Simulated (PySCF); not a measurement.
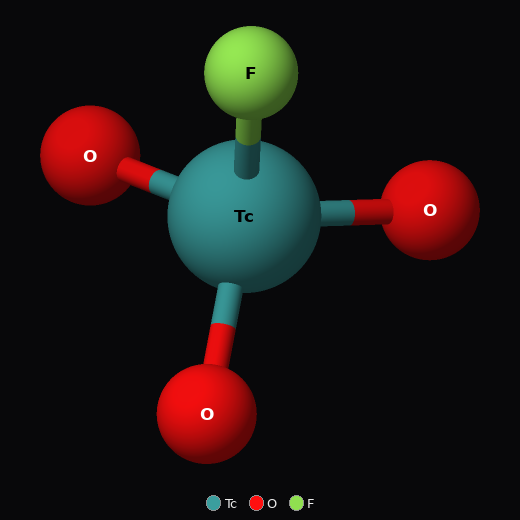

Charge 0, singlet. Computed geometry: PBE0/def2-SVP with core potentials optimisation. Method: RKS-based PBE0, Tc def2-SVP with ECP28, O def2-SVP, F def2-SVP; scalar-relativistic core potentials; density fitting (PySCF 2.14.0).

What does the calculation give?

The species is TcO3F.
- dipole moment: 0.56 D
- HOMO energy (Kohn–Sham orbital): −10.37 eV
- LUMO energy (Kohn–Sham orbital): −4.03 eV
- HOMO–LUMO gap: 6.34 eV
- mean static polarisability: 36.4 bohr³

The search tried a few shapes and spins; others may lie lower.

Timing: the PySCF run behind this (5 atoms in its input) took 19 s on 4 threads (processor not recorded).
